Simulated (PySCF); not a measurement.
# Run report: Ge$_{2}$PNH$_{8}$, spin–spin coupling calculation

The run: spin–spin coupling calculation of Ge$_{2}$PNH$_{8}$, SMILES [NH2][GeH2][GeH2][PH2]. Method and program: BLYP/aug-cc-pVDZ indirect spin-spin coupling, non-relativistic, gas phase (PySCF 2.14.0).

The geometry comes from this level: GFN2-xTB. Figures and captions count atoms from 1; the log counts them from 0 in places.

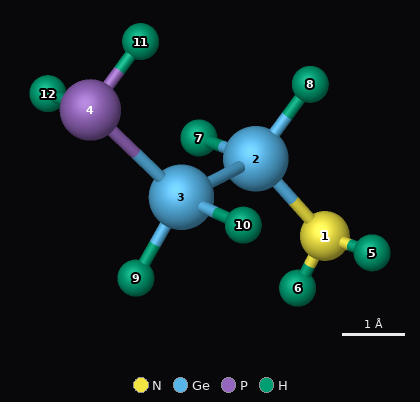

*The structure as given in the input (ball-and-stick view, seen at a tilt; atoms are numbered from 1 in the order of the input). Sticks mark near contacts.*

Bond lengths as drawn: Ge–Ge 2.44 Å, Ge–H 1.51 to 1.52 Å, Ge–N 1.82 Å, Ge–P 2.30 Å, H–N 1.01 Å and H–P 1.39 Å.

**Results in brief**

| quantity | value |
| --- | --- |
| outcome | converged |
| total energy | −4554.940009 hartree |
| HOMO | −5.54 eV |
| LUMO | −1.40 eV |
| dipole moment | 0.59 D |
| hardware | 1 CPU thread, shared host |
| wall time | 47 s |
| peak memory | 0.81 GiB |

Settings chosen away from the usual ones: BLYP/aug-cc-pVDZ. Spin–orbit coupling is left out, which matters for the heavy atoms.

**The input**
```
{"job": {"kind": "j", "xc": "BLYP", "basis": "aug-cc-pVDZ"}, "charge": 0, "multiplicity": 1}
N      2.539349    -0.491795     0.451275
Ge     1.117406     0.218038    -0.426142
Ge    -1.076265    -0.252581     0.520232
P     -3.019394     0.531943    -0.421225
H      2.669281    -0.169676     1.401541
H      2.583318    -1.502305     0.465029
H      1.263721    -0.292869    -1.841136
H      1.418842     1.698245    -0.472827
H     -1.244613    -1.758888     0.686580
H     -1.084813     0.173534     1.983796
H     -2.481518     1.782462    -0.689484
H     -2.684116     0.063206    -1.683666
```

The first line tells a small driver script what to run in PySCF; the rest is the geometry in Å.

Launch command:
```bash
OMP_NUM_THREADS=1 python <driver script> task.json out
```

**Output**
```
coarse grid: 46144 points
cycle   1  E = -4554.8549879961  dE = -9.544e-01  |g| = 6.208e-01  |ddm| = 7.867e+00
cycle   2  E = -4554.4180626231  dE =  4.369e-01  |g| = 1.399e+00  |ddm| = 3.199e+00
cycle   3  E = -4554.9254844289  dE = -5.074e-01  |g| = 2.104e-01  |ddm| = 2.452e+00
cycle   4  E = -4554.9379381970  dE = -1.245e-02  |g| = 7.565e-02  |ddm| = 6.968e-01
cycle   5  E = -4554.9397280587  dE = -1.790e-03  |g| = 2.794e-02  |ddm| = 2.989e-01
cycle   6  E = -4554.9400475273  dE = -3.195e-04  |g| = 6.833e-03  |ddm| = 9.143e-02
cycle   7  E = -4554.9400637752  dE = -1.625e-05  |g| = 1.474e-03  |ddm| = 2.024e-02
cycle   8  E = -4554.9400645593  dE = -7.841e-07  |g| = 3.319e-04  |ddm| = 5.415e-03
final grid: 91976 points
cycle   9  E = -4554.9400089676  dE = -2.446e-08  |g| = 4.916e-04  |ddm| = 1.231e-02
cycle  10  E = -4554.9400088536  dE =  1.140e-07  |g| = 7.466e-04  |ddm| = 3.578e-03
cycle  11  E = -4554.9400090611  dE = -2.075e-07  |g| = 1.038e-04  |ddm| = 2.064e-03
cycle  12  E = -4554.9400090638  dE = -2.708e-09  |g| = 2.023e-05  |ddm| = 1.971e-04
cycle  13  E = -4554.9400090639  dE = -1.091e-10  |g| = 3.376e-06  |ddm| = 5.338e-05
```

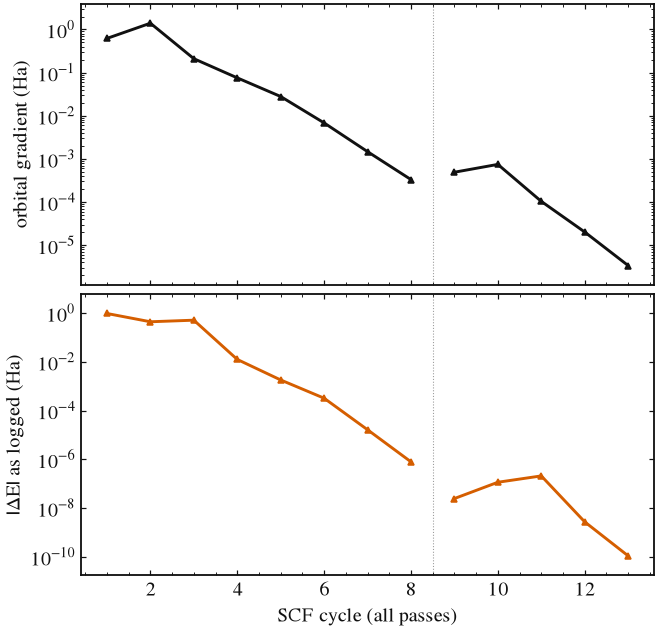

*Convergence of the self-consistent field: orbital gradient and size of the energy change against the SCF cycle. The dotted line marks the change from a coarse to the final integration grid.*

The first 8 cycles use a coarse grid, the final grid takes over at cycle 9, and the field converges after 13 cycles in all.

```
converged SCF energy = -4554.9400090639

Indirect spin-spin couplings (Hz)
  i      j    bonds     total        FC       PSO       DSO        SD
  0 N    3 P    3      0.217     0.360     0.338     0.074    -0.555
  0 N    4 H    1    -76.414   -72.958    -2.669    -0.482    -0.304
  0 N    5 H    1    -76.488   -73.034    -2.667    -0.482    -0.305
  0 N    6 H    2     -4.955    -5.107    -0.042     0.200    -0.007
  0 N    7 H    2     -5.111    -5.260    -0.041     0.198    -0.008
  0 N    8 H    3     -0.031    -0.090     0.001     0.049     0.008
  0 N    9 H    3     -0.028    -0.085    -0.000     0.049     0.008
  0 N   10 H    4      0.156     0.009    -0.006     0.152     0.001
  0 N   11 H    4      0.159     0.014    -0.005     0.148     0.002
  3 P    4 H    4     -0.483     0.149    -0.069    -0.558    -0.005
  3 P    5 H    4     -0.484     0.143    -0.078    -0.557     0.009
  3 P    6 H    3     -0.269     0.280    -0.145    -0.264    -0.140
  3 P    7 H    3     -0.167     0.354    -0.128    -0.267    -0.126
  3 P    8 H    2     20.406    20.778     0.140    -0.591     0.079
  3 P    9 H    2     24.972    25.329     0.150    -0.599     0.091
  3 P   10 H    1    147.890   142.027     5.204     0.816    -0.157
  3 P   11 H    1    147.232   141.359     5.214     0.815    -0.157
  4 H    5 H    2     -8.716   -10.051     4.650    -3.314         -
  4 H    6 H    3      7.808    10.670     1.530    -4.393         -
  4 H    7 H    3      0.349     0.562     0.415    -0.628         -
  4 H    8 H    4     -0.282     0.075     0.240    -0.597         -
  4 H    9 H    4      0.497    -0.070    -0.242     0.810         -
  4 H   10 H    5     -0.769    -0.026     0.204    -0.947         -
  4 H   11 H    5     -1.012    -0.009     0.342    -1.345         -
  5 H    6 H    3      0.503     0.682     0.396    -0.576         -
  5 H    7 H    3      7.789    10.635     1.529    -4.376         -
  5 H    8 H    4      0.466    -0.068    -0.221     0.755         -
  5 H    9 H    4     -0.319     0.072     0.267    -0.658         -
  5 H   10 H    5     -1.029    -0.027     0.342    -1.343         -
  5 H   11 H    5     -0.704    -0.007     0.184    -0.881         -
  6 H    7 H    2      1.385     4.514     0.529    -3.658         -
  6 H    8 H    3     -1.947    -1.130     0.159    -0.977         -
  6 H    9 H    3      9.699    13.087     0.506    -3.894         -
  6 H   11 H    4      0.821     0.075    -0.243     0.989         -
  7 H    8 H    3      9.577    12.960     0.505    -3.888         -
  7 H    9 H    3     -1.892    -1.139     0.150    -0.903         -
  7 H   10 H    4      0.970     0.180    -0.262     1.053         -
  7 H   11 H    4     -0.198     0.211     0.083    -0.492         -
  8 H    9 H    2     -5.299    -3.600     0.474    -2.173         -
  8 H   10 H    3      8.168    11.065     0.619    -3.516         -
  8 H   11 H    3      0.825     1.126     0.158    -0.459         -
  9 H   10 H    3     -0.726    -0.082     0.224    -0.868         -
  9 H   11 H    3      8.395    11.346     0.623    -3.574         -
 10 H   11 H    2    -11.348   -12.149     0.918    -0.117         -
```

Hardware used: one thread of Arm Neoverse V1. The machine was shared with other jobs.
